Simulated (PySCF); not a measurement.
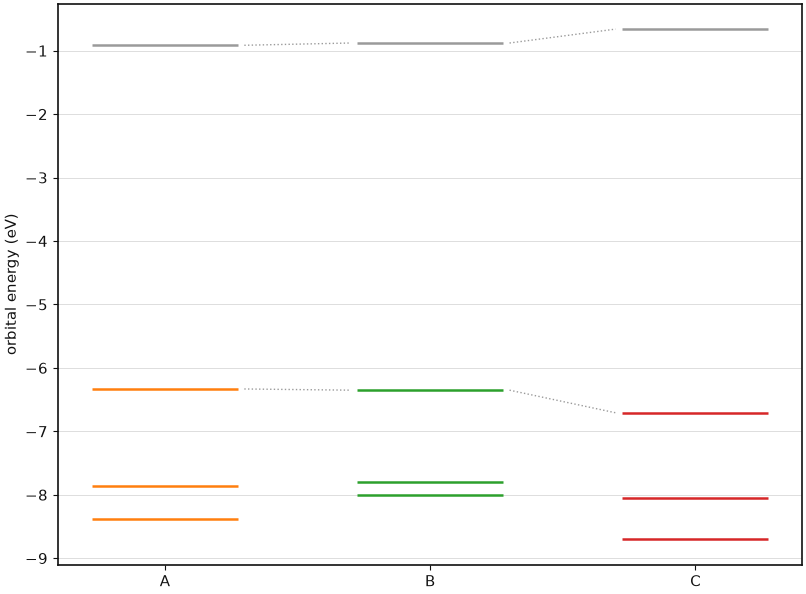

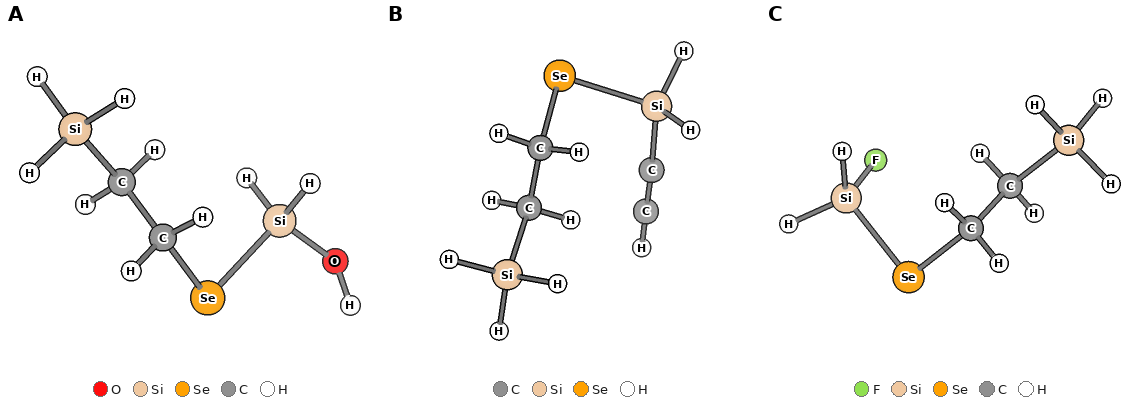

Related molecules: A is C₂H₁₀OSeSi₂, SMILES O[SiH2][Se]CC[SiH3]; B is C₄H₁₀SeSi₂, SMILES C#C[SiH2][Se]CC[SiH3]; C is C₂H₉FSeSi₂, SMILES F[SiH2][Se]CC[SiH3]. Frontier orbital energies, B3LYP/def2-SVPD, PySCF 2.14.0, at a GFN2-xTB geometry (no frequency check); drawn are at most three filled levels and, in grey, the LUMO with any level within 0.03 eV of it; dotted lines join the HOMOs and the LUMOs.

> What does the change do to the frontier levels?

From A to B the HOMO hardly moves and the LUMO hardly moves, so the separation goes from 5.42 to 5.47 eV. From A to C the HOMO falls by 0.38 eV and the LUMO rises by 0.25 eV, so the separation goes from 5.42 to 6.05 eV.

Limits of at least one run: one conformer of a flexible molecule; spin-orbit coupling is left out, and with Se it can shift these levels and split any degenerate set; the tight-binding geometry is rougher than a DFT one and adds to the error.

Run times: 3 timed runs behind this (TDDFT B3LYP/def2-SVPD; inputs of 15 to 17 atoms) took 87 s to 1.9 min of wall time each, on one thread of Arm Neoverse N1. The hosts were shared with other jobs.
